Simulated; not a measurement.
Hf₃Pd: geometry relaxation (part 1 of 2)

The run: geometry relaxation of Hf₃Pd (P1, 8 atoms in the cell). Method and program: DFT PBE, scalar-relativistic, plane waves, PAW, no spin polarisation.

The structure was made by swapping elements on the sites of another compound; it need not be a known phase. It belongs to a series of runs on one base structure; here: Cu3Au (L1_2) type (Pm-3m, No. 221); cell x2, atoms moved at random (sigma 0.15 Å) and cell strained at random (1.5 %), then relaxed without symmetry. Figures and captions count atoms from 1; the log counts them from 0 in places.

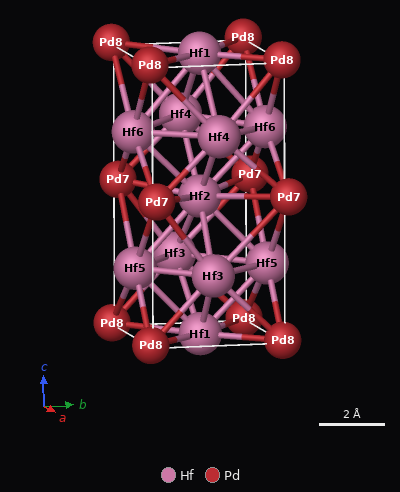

Figure 1. The structure as given in the input (ball-and-stick view of the cell of the calculation, seen slightly off an axis; atoms are numbered from 1 in the order of the input).

The input
```yaml
crystal:
  lattice:
    - [-0.0217493245, 4.3404909871, 0.0022383395]
    - [-0.0200633224, 0.0022383395, 4.2806061817]
    - [8.8546193612, -0.043498649, -0.0401266448]
  atoms:
    - { symbol: Hf, position: [0.5304296882, 0.4958831056, 0.005359463] }
    - { symbol: Hf, position: [0.4734023794, 0.5105138725, 0.4913344022] }
    - { symbol: Hf, position: [-0.0287026879, 0.4665362329, 0.2471194468] }
    - { symbol: Hf, position: [-0.0074502766, 0.5081716034, 0.744800343] }
    - { symbol: Hf, position: [0.5278423356, 0.0050732604, 0.2475433198] }
    - { symbol: Hf, position: [0.519532464, -0.0045300307, 0.7333601046] }
    - { symbol: Pd, position: [0.017849243, 1.0257901467, 0.5227035441] }
    - { symbol: Pd, position: [-0.0329031457, -0.0074381908, 0.0077793764] }
basis:
  ecutwfc: 420
kpoints:
  mp_grid: { grid: [6, 6, 4] }
hamiltonian:
  xc: pbe
scf:
  occupations: { method: gaussian, width: 0.1 }
output:
  forces: true
  stress: true
  eigenvalues: true
relax:
  adjacent_minimum: "off"
  f_tol: 0.015
  max_steps: 120
  cell: { stress_tol: 0.15 }
```

Launched with:
```bash
dft run input.yaml --threads 1 --pin off --max-ram 2560MiB --backend cpu --events-out ev --progress --plain --runs-dir out
```

Log
```
Engine: dft, x86_64-unknown-linux-gnu
Pseudopotentials: kind: paw
Pseudopotential: Hf, paw, valence charge 26, recommended cutoff 420 eV (normal), Hf.paw
Pseudopotential: Pd, paw, valence charge 18, recommended cutoff 420 eV (normal), Pd.paw
Functional definition: PBE
  parameter kappa = 0.804
  parameter beta = 0.06672455060314922
  exchange = pbe_x(kappa = kappa, mu = beta*pi^2/3)
  correlation = pbe_c(beta = beta)
Crystal: 8 atoms, lattice volume = 164.511 Å³
Basis set: ecut = 420 eV, 3209 PW (Γ), exchange–correlation on 60×60×120 points (8 copies of the dense FFT grid, shifted against one another)
Bands: 116, of which v1, the nominal top of the filled ones, is band 96 counted from 1 (95 counted from 0)
Symmetry: 1 space group operations
Space group: P1 (ITA 1), of the structure as read, at distance tolerance 5.5e-5 Å
k-points: 76 of 144 (time reversal used)
Non-local potential: Hf, projectors of the file, l = 0: 3, l = 1: 2, l = 2: 2, l = 3: 3
Non-local potential: Pd, projectors of the file, l = 0: 2, l = 1: 2, l = 2: 2, l = 3: 1
PAW form: soft (Blöchl's): semilocal exchange-correlation on the pseudo side does not see the compensation charge
PAW one-centre angular grid: Hf, 590 points (default); XC on 64 Gauss nodes
PAW one-centre angular grid: Pd, 590 points (default); XC on 64 Gauss nodes
Initial density: superposition of atomic densities (neutral atoms: chi_scale 0, normalization atom), corrected by the library's trained network
Initial wavefunctions: pseudopotential atomic-orbital guess
Functional: x = pbe(κ = 0.804, μ = 0.2195149727645171), c = pbe(β = 0.06672455060314922)
SCF iter   1: F=—  HF=-108274.455147 eV  |F-HF|=—  |Δ(HF+E_count)|=         —  Δρ=4.16e-3  dr2=1.51e-2  ethr=1.77e-3  ⟨swp⟩=5.0  Hψ=27928  notcnv=0  defer=138
preconditioner: auto → Kerker (q_TF=auto, 2.799 Å⁻¹)  [metal: Δε(μ)=0.003 eV  Ē_g=16.080 eV  σ=0.100 eV  W_gap=0.02  n_scr=54 (ndim 8)  ℏωp=37.1 eV  f_vac=0.000  D(μ)=11.74/eV (n_scr^D=144)]
SCF iter   2: F=—  HF=-108274.454117 eV  |F-HF|=—  |Δ(HF+E_count)|=   1.03e-3  Δρ=2.42e-3  dr2=6.47e-3  ethr=7.86e-6  ⟨swp⟩=1.3  Hψ=10258  notcnv=0  defer=206
SCF iter   3: F=—  HF=-108274.453455 eV  |F-HF|=—  |Δ(HF+E_count)|=   6.63e-4  Δρ=4.65e-4  dr2=3.87e-4  ethr=3.37e-6  ⟨swp⟩=2.7  Hψ=14597  notcnv=0  defer=206
SCF iter   4: F=—  HF=-108274.453270 eV  |F-HF|=—  |Δ(HF+E_count)|=   1.85e-4  Δρ=2.86e-4  dr2=1.20e-4  ethr=2.01e-7  ⟨swp⟩=2.0  Hψ=15108  notcnv=0  defer=206
SCF iter   5: F=—  HF=-108274.453232 eV  |F-HF|=—  |Δ(HF+E_count)|=   3.78e-5  Δρ=1.06e-4  dr2=2.12e-5  ethr=6.26e-8  ⟨swp⟩=2.1  Hψ=12891  notcnv=0  defer=206
SCF iter   6: F=—  HF=-108274.453313 eV  |F-HF|=—  |Δ(HF+E_count)|=   8.13e-5  Δρ=2.97e-5  dr2=1.45e-6  ethr=1.11e-8  ⟨swp⟩=2.0  Hψ=9432  notcnv=0  defer=206
SCF iter   7: F=—  HF=-108274.453313 eV  |F-HF|=—  |Δ(HF+E_count)|=   6.22e-8  Δρ=1.13e-5  dr2=2.18e-7  ethr=7.54e-10  ⟨swp⟩=2.0  Hψ=15151  notcnv=0  defer=206
SCF iter   8: F=-108274.453313 eV  HF=-108274.453313 eV  |F-HF|=7.01e-8  |Δ(HF+E_count)|=   1.85e-7  Δρ=6.16e-6  dr2=6.41e-8  ethr=5.21e-11  ⟨swp⟩=10.3  Hψ=47208  notcnv=0
SCF 1 converged in 8 iterations: F = -108274.453313 eV  dr2 = 6.41e-8
  greatest PAW one-centre occupation: 0.999 electrons in one spin orbital (limit 2), on the Pd atom at site 7 (counted from 0), in its partial waves of l = 0
relax step   1: F+E_penalty+E_count = -108274.45331308 eV  Δ(F+E_penalty+E_count) = +0.000e0 eV  max|allowed force component| = 2.073e0 eV/Å  Δτ_max = 0.0000 Å  P = +0.365 GPa  Ω = 164.511 Å³  (8 SCF iters, dr2 threshold 1.00e-7 eV, accepted)
Crystal: 8 atoms, lattice volume = 162.527 Å³
Basis set: ecut = 420 eV, 3161 PW (Γ), exchange–correlation on 60×60×120 points (8 copies of the dense FFT grid, shifted against one another)
Initial density: handed on by an earlier stage of this run
Initial wavefunctions: those handed on with the density
iter 1 solved again at ethr=1.73e-3 eV; its pass at ethr=3.10e-3 eV (dr2=3.33e0 eV) is discarded
SCF iter   1: F=—  HF=-108275.438573 eV  |F-HF|=—  |Δ(HF+E_count)|=         —  Δρ=2.23e-2  dr2=3.33e0  ethr=1.73e-3  ⟨swp⟩=1.9  Hψ=38304  notcnv=0
preconditioner: auto → Kerker (q_TF=auto, 2.805 Å⁻¹)  [metal: Δε(μ)=0.009 eV  Ē_g=16.067 eV  σ=0.100 eV  W_gap=0.05  n_scr=54 (ndim 8)  ℏωp=37.3 eV  f_vac=0.000  D(μ)=10.52/eV (n_scr^D=116)]
SCF iter   2: F=—  HF=-108275.152229 eV  |F-HF|=—  |Δ(HF+E_count)|=   2.86e-1  Δρ=1.33e-2  dr2=1.19e0  ethr=1.73e-3  ⟨swp⟩=2.0  Hψ=10220  notcnv=0
SCF iter   3: F=—  HF=-108274.985265 eV  |F-HF|=—  |Δ(HF+E_count)|=   1.67e-1  Δρ=2.02e-3  dr2=8.64e-3  ethr=6.18e-4  ⟨swp⟩=2.2  Hψ=11842  notcnv=0
SCF iter   4: F=—  HF=-108274.982705 eV  |F-HF|=—  |Δ(HF+E_count)|=   2.56e-3  Δρ=1.45e-3  dr2=6.16e-3  ethr=4.50e-6  ⟨swp⟩=2.0  Hψ=16145  notcnv=0
SCF iter   5: F=—  HF=-108274.980058 eV  |F-HF|=—  |Δ(HF+E_count)|=   2.65e-3  Δρ=4.65e-4  dr2=5.71e-4  ethr=3.21e-6  ⟨swp⟩=2.0  Hψ=12276  notcnv=0
SCF iter   6: F=—  HF=-108274.980001 eV  |F-HF|=—  |Δ(HF+E_count)|=   5.74e-5  Δρ=1.57e-4  dr2=5.93e-5  ethr=2.97e-7  ⟨swp⟩=2.0  Hψ=15603  notcnv=0
SCF iter   7: F=—  HF=-108274.979998 eV  |F-HF|=—  |Δ(HF+E_count)|=   2.90e-6  Δρ=5.85e-5  dr2=6.06e-6  ethr=3.09e-8  ⟨swp⟩=2.0  Hψ=15740  notcnv=0
SCF iter   8: F=—  HF=-108274.979994 eV  |F-HF|=—  |Δ(HF+E_count)|=   4.09e-6  Δρ=3.00e-5  dr2=1.51e-6  ethr=4.17e-10  ⟨swp⟩=7.8  Hψ=45226  notcnv=0
SCF iter   9: F=-108274.979992 eV  HF=-108274.979992 eV  |F-HF|=3.49e-7  |Δ(HF+E_count)|=   1.61e-6  Δρ=9.45e-6  dr2=2.58e-7  ethr=4.17e-10  ⟨swp⟩=5.1  Hψ=33822  notcnv=0
SCF 2 converged in 9 iterations: F = -108274.979992 eV  dr2 = 2.58e-7
relax step   2: F+E_penalty+E_count = -108274.97999184 eV  Δ(F+E_penalty+E_count) = -5.267e-1 eV  max|allowed force component| = 8.145e-1 eV/Å  Δτ_max = 0.1964 Å  P = -0.104 GPa  Ω = 162.527 Å³  energy of the carried Pulay correction = +5.799e-4 eV  (9 SCF iters, dr2 threshold 8.00e-7 eV, accepted)
Crystal: 8 atoms, lattice volume = 161.455 Å³
Basis set: ecut = 420 eV, 3139 PW (Γ), exchange–correlation on 60×60×120 points (8 copies of the dense FFT grid, shifted against one another)
iter 1 solved again at ethr=1.71e-3 eV; its pass at ethr=3.10e-3 eV (dr2=3.28e0 eV) is discarded
SCF iter   1: F=—  HF=-108275.590121 eV  |F-HF|=—  |Δ(HF+E_count)|=         —  Δρ=2.49e-2  dr2=3.28e0  ethr=1.71e-3  ⟨swp⟩=2.1  Hψ=42061  notcnv=0
preconditioner: auto → Kerker (q_TF=auto, 2.808 Å⁻¹)  [metal: Δε(μ)=0.006 eV  Ē_g=16.072 eV  σ=0.100 eV  W_gap=0.04  n_scr=54 (ndim 8)  ℏωp=37.4 eV  f_vac=0.000  D(μ)=9.39/eV (n_scr^D=84)]
SCF iter   2: F=—  HF=-108275.289519 eV  |F-HF|=—  |Δ(HF+E_count)|=   3.01e-1  Δρ=1.43e-2  dr2=1.03e0  ethr=1.71e-3  ⟨swp⟩=2.0  Hψ=9953  notcnv=0
SCF iter   3: F=—  HF=-108275.160477 eV  |F-HF|=—  |Δ(HF+E_count)|=   1.29e-1  Δρ=2.95e-3  dr2=9.55e-3  ethr=5.38e-4  ⟨swp⟩=2.3  Hψ=12415  notcnv=0  defer=1
SCF iter   4: F=—  HF=-108275.161319 eV  |F-HF|=—  |Δ(HF+E_count)|=   8.42e-4  Δρ=1.71e-3  dr2=5.06e-3  ethr=4.97e-6  ⟨swp⟩=2.0  Hψ=16246  notcnv=0  defer=1
SCF iter   5: F=—  HF=-108275.155883 eV  |F-HF|=—  |Δ(HF+E_count)|=   5.44e-3  Δρ=4.08e-4  dr2=7.24e-4  ethr=2.64e-6  ⟨swp⟩=2.0  Hψ=15782  notcnv=0  defer=1
SCF iter   6: F=—  HF=-108275.156173 eV  |F-HF|=—  |Δ(HF+E_count)|=   2.90e-4  Δρ=1.92e-4  dr2=9.03e-5  ethr=3.77e-7  ⟨swp⟩=2.0  Hψ=9710  notcnv=0  defer=1
SCF iter   7: F=—  HF=-108275.156168 eV  |F-HF|=—  |Δ(HF+E_count)|=   4.65e-6  Δρ=3.73e-5  dr2=4.08e-6  ethr=4.70e-8  ⟨swp⟩=2.0  Hψ=13542  notcnv=0  defer=1
SCF iter   8: F=—  HF=-108275.156168 eV  |F-HF|=—  |Δ(HF+E_count)|=   6.96e-7  Δρ=2.43e-5  dr2=1.13e-6  ethr=4.17e-10  ⟨swp⟩=7.9  Hψ=46272  notcnv=0
SCF iter   9: F=-108275.156167 eV  HF=-108275.156167 eV  |F-HF|=1.95e-7  |Δ(HF+E_count)|=   7.44e-7  Δρ=9.62e-6  dr2=2.61e-7  ethr=4.17e-10  ⟨swp⟩=4.1  Hψ=31065  notcnv=0
SCF 3 converged in 9 iterations: F = -108275.156167 eV  dr2 = 2.61e-7
relax step   3: F+E_penalty+E_count = -108275.15616665 eV  Δ(F+E_penalty+E_count) = -1.762e-1 eV  max|allowed force component| = 3.538e-2 eV/Å  Δτ_max = 0.1594 Å  P = -0.036 GPa  Ω = 161.455 Å³  energy of the carried Pulay correction = +8.962e-4 eV  (9 SCF iters, dr2 threshold 8.00e-7 eV, accepted)
Crystal: 8 atoms, lattice volume = 161.411 Å³
Basis set: ecut = 420 eV, 3155 PW (Γ), exchange–correlation on 60×60×120 points (8 copies of the dense FFT grid, shifted against one another)
iter 1 solved again at ethr=1.18e-5 eV; its pass at ethr=3.10e-3 eV (dr2=2.26e-2 eV) is discarded
SCF iter   1: F=—  HF=-108275.163675 eV  |F-HF|=—  |Δ(HF+E_count)|=         —  Δρ=2.37e-3  dr2=2.24e-2  ethr=1.18e-5  ⟨swp⟩=2.0  Hψ=42738  notcnv=0
preconditioner: auto → Kerker (q_TF=auto, 2.808 Å⁻¹)  [metal: Δε(μ)=0.009 eV  Ē_g=16.075 eV  σ=0.100 eV  W_gap=0.05  n_scr=54 (ndim 8)  ℏωp=37.4 eV  f_vac=0.000  D(μ)=9.47/eV (n_scr^D=92)]
SCF iter   2: F=—  HF=-108275.161335 eV  |F-HF|=—  |Δ(HF+E_count)|=   2.34e-3  Δρ=1.40e-3  dr2=7.85e-3  ethr=1.16e-5  ⟨swp⟩=1.0  Hψ=8816  notcnv=0
SCF iter   3: F=—  HF=-108275.160324 eV  |F-HF|=—  |Δ(HF+E_count)|=   1.01e-3  Δρ=3.03e-4  dr2=9.46e-5  ethr=4.09e-6  ⟨swp⟩=2.0  Hψ=11922  notcnv=0
SCF iter   4: F=—  HF=-108275.160615 eV  |F-HF|=—  |Δ(HF+E_count)|=   2.90e-4  Δρ=1.52e-4  dr2=2.61e-5  ethr=4.93e-8  ⟨swp⟩=2.0  Hψ=16072  notcnv=0
SCF iter   5: F=—  HF=-108275.160604 eV  |F-HF|=—  |Δ(HF+E_count)|=   1.11e-5  Δρ=5.76e-5  dr2=1.02e-5  ethr=1.36e-8  ⟨swp⟩=2.0  Hψ=15564  notcnv=0
SCF iter   6: F=—  HF=-108275.160602 eV  |F-HF|=—  |Δ(HF+E_count)|=   1.41e-6  Δρ=2.50e-5  dr2=1.32e-6  ethr=5.32e-9  ⟨swp⟩=2.1  Hψ=12316  notcnv=0
SCF iter   7: F=-108275.160602 eV  HF=-108275.160602 eV  |F-HF|=9.30e-8  |Δ(HF+E_count)|=   1.01e-7  Δρ=5.05e-6  dr2=5.68e-8  ethr=1.81e-10  ⟨swp⟩=6.8  Hψ=39088  notcnv=0
SCF 4 converged in 7 iterations: F = -108275.160602 eV  dr2 = 5.68e-8
  greatest PAW one-centre occupation: 0.999 electrons in one spin orbital (limit 2), on the Pd atom at site 6 (counted from 0), in its partial waves of l = 0
relax step   4: F+E_penalty+E_count = -108275.16060207 eV  Δ(F+E_penalty+E_count) = -4.435e-3 eV  max|allowed force component| = 2.056e-3 eV/Å  Δτ_max = 0.0115 Å  P = -0.043 GPa  Ω = 161.411 Å³  energy of the carried Pulay correction = +9.092e-4 eV  (7 SCF iters, dr2 threshold 3.48e-7 eV, accepted)
Crystal: 8 atoms, lattice volume = 161.260 Å³
Basis set: ecut = 420 eV, 3145 PW (Γ), exchange–correlation on 60×60×120 points (8 copies of the dense FFT grid, shifted against one another)
iter 1 solved again at ethr=3.47e-6 eV; its pass at ethr=3.10e-3 eV (dr2=6.67e-3 eV) is discarded
SCF iter   1: F=—  HF=-108275.162226 eV  |F-HF|=—  |Δ(HF+E_count)|=         —  Δρ=1.39e-3  dr2=6.20e-3  ethr=3.47e-6  ⟨swp⟩=2.0  Hψ=39604  notcnv=0
preconditioner: auto → Kerker (q_TF=auto, 2.809 Å⁻¹)  [metal: Δε(μ)=0.008 eV  Ē_g=16.076 eV  σ=0.100 eV  W_gap=0.04  n_scr=54 (ndim 8)  ℏωp=37.4 eV  f_vac=0.000  D(μ)=9.42/eV (n_scr^D=90)]
SCF iter   2: F=—  HF=-108275.161518 eV  |F-HF|=—  |Δ(HF+E_count)|=   7.09e-4  Δρ=7.91e-4  dr2=2.22e-3  ethr=3.23e-6  ⟨swp⟩=1.0  Hψ=8819  notcnv=0
SCF iter   3: F=—  HF=-108275.161189 eV  |F-HF|=—  |Δ(HF+E_count)|=   3.29e-4  Δρ=1.16e-4  dr2=1.79e-5  ethr=1.15e-6  ⟨swp⟩=2.0  Hψ=10501  notcnv=0
SCF iter   4: F=—  HF=-108275.161458 eV  |F-HF|=—  |Δ(HF+E_count)|=   2.69e-4  Δρ=8.57e-5  dr2=7.39e-6  ethr=9.31e-9  ⟨swp⟩=3.0  Hψ=17346  notcnv=0
SCF iter   5: F=—  HF=-108275.161455 eV  |F-HF|=—  |Δ(HF+E_count)|=   3.10e-6  Δρ=3.66e-5  dr2=1.80e-6  ethr=3.85e-9  ⟨swp⟩=2.0  Hψ=12624  notcnv=0
SCF iter   6: F=—  HF=-108275.161454 eV  |F-HF|=—  |Δ(HF+E_count)|=   2.48e-7  Δρ=1.10e-5  dr2=2.48e-7  ethr=9.39e-10  ⟨swp⟩=2.1  Hψ=14888  notcnv=0
SCF iter   7: F=-108275.161454 eV  HF=-108275.161454 eV  |F-HF|=6.55e-8  |Δ(HF+E_count)|=   4.83e-8  Δρ=3.11e-6  dr2=1.68e-8  ethr=4.27e-11  ⟨swp⟩=5.9  Hψ=38019  notcnv=0
SCF 5 converged in 7 iterations: F = -108275.161454 eV  dr2 = 1.68e-8
relax step   5: F+E_penalty+E_count = -108275.16145430 eV  Δ(F+E_penalty+E_count) = -8.522e-4 eV  max|allowed force component| = 5.455e-4 eV/Å  Δτ_max = 0.0009 Å  P = +0.037 GPa  Ω = 161.260 Å³  energy of the carried Pulay correction = +9.539e-4 eV  (7 SCF iters, dr2 threshold 8.21e-8 eV, accepted)
Initial wavefunctions: pseudopotential atomic-orbital guess (no wavefunctions were taken with the density)
iter 1 solved again at ethr=2.18e-8 eV; its pass at ethr=3.10e-3 eV (dr2=4.19e-5 eV) is discarded
SCF iter   1: F=—  HF=-108275.160227 eV  |F-HF|=—  |Δ(HF+E_count)|=         —  Δρ=9.22e-5  dr2=1.01e-6  ethr=2.18e-8  ⟨swp⟩=3.9  Hψ=53937  notcnv=0
preconditioner: auto → Kerker (q_TF=auto, 2.809 Å⁻¹)  [metal: Δε(μ)=0.004 eV  Ē_g=16.076 eV  σ=0.100 eV  W_gap=0.02  n_scr=54 (ndim 8)  ℏωp=37.4 eV  f_vac=0.000  D(μ)=9.49/eV (n_scr^D=92)]
SCF iter   2: F=—  HF=-108275.160528 eV  |F-HF|=—  |Δ(HF+E_count)|=   3.02e-4  Δρ=4.87e-5  dr2=4.68e-7  ethr=5.25e-10  ⟨swp⟩=2.3  Hψ=16224  notcnv=0
SCF iter   3: F=—  HF=-108275.160533 eV  |F-HF|=—  |Δ(HF+E_count)|=   4.80e-6  Δρ=2.53e-5  dr2=1.05e-7  ethr=2.44e-10  ⟨swp⟩=2.0  Hψ=14356  notcnv=0
SCF iter   4: F=—  HF=-108275.160535 eV  |F-HF|=—  |Δ(HF+E_count)|=   1.90e-6  Δρ=2.27e-6  dr2=3.95e-9  ethr=5.46e-11  ⟨swp⟩=2.0  Hψ=16141  notcnv=0
SCF iter   5: F=—  HF=-108275.160535 eV  |F-HF|=—  |Δ(HF+E_count)|=   2.30e-9  Δρ=6.11e-7  dr2=4.00e-10  ethr=2.06e-12  ⟨swp⟩=2.0  Hψ=15995  notcnv=0
SCF iter   6: F=-108275.160535 eV  HF=-108275.160535 eV  |F-HF|=1.75e-10  |Δ(HF+E_count)|=  2.62e-10  Δρ=2.43e-7  dr2=8.01e-11  ethr=1.00e-12  ⟨swp⟩=4.9  Hψ=32720  notcnv=0
SCF 6 converged in 6 iterations: F = -108275.160535 eV  dr2 = 8.01e-11
relax step   6: F+E_penalty+E_count = -108275.16053482 eV  Δ(F+E_penalty+E_count) = +9.195e-4 eV  max|allowed force component| = 5.378e-4 eV/Å  Δτ_max = 0.0000 Å  P = +0.035 GPa  Ω = 161.260 Å³  stress off target by 8.95e-2 GPa  SCF on the basis re-selected at this cell (its energy is not comparable with the rows above)  (6 SCF iters)
```

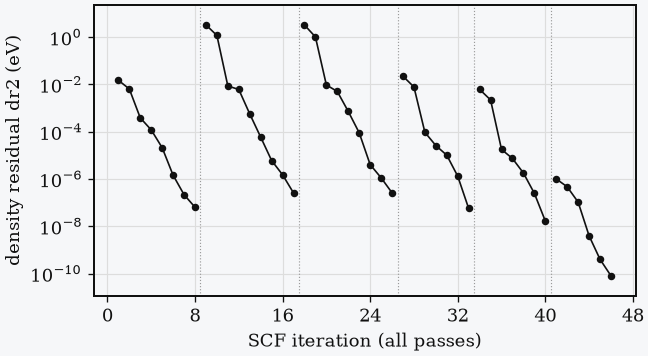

Figure 2. Convergence of the self-consistent field: density residual dr2 against the SCF iteration. The dotted lines part the SCF passes of the relaxation: geometry steps, rejected trials and re-solves on a re-selected basis. The 6 passes take 6 to 9 iterations each, 46 in all.

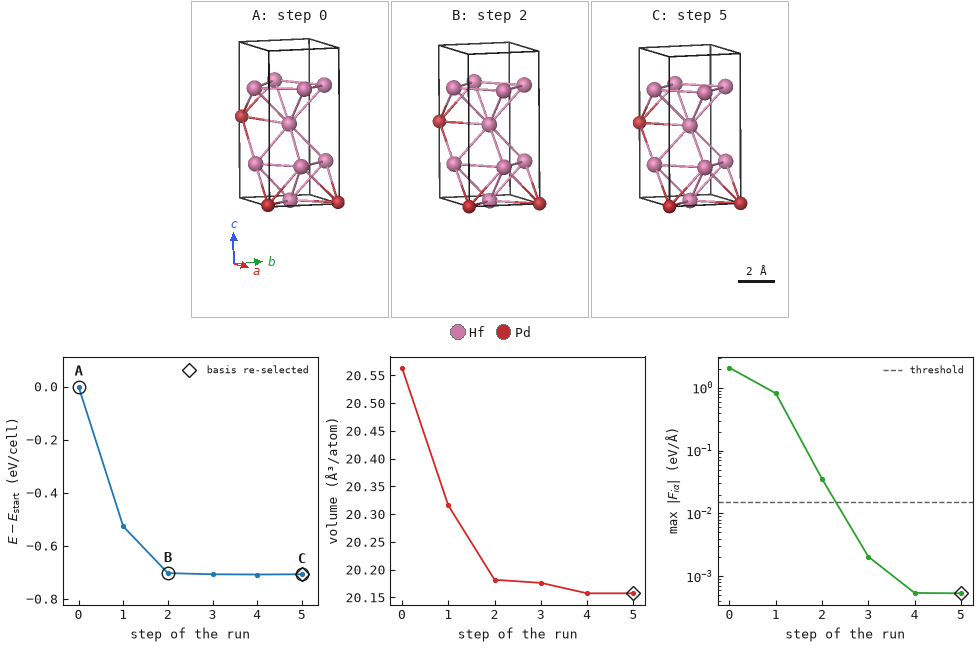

Figure 3. Frames of the relaxation (ball-and-stick view of the cell of the calculation, seen slightly off an axis) above the curves, on which the letters mark them (the first geometry is step 0 here and step 1 in the log).

Time and hardware: the PBE cell relaxation behind this (8 atoms in its input) took 9.4 min (wall time) on one thread of Intel Xeon 6975P-C (Granite Rapids), with a peak memory of 1.2 GiB. The host was shared with other jobs. The program was a development build.
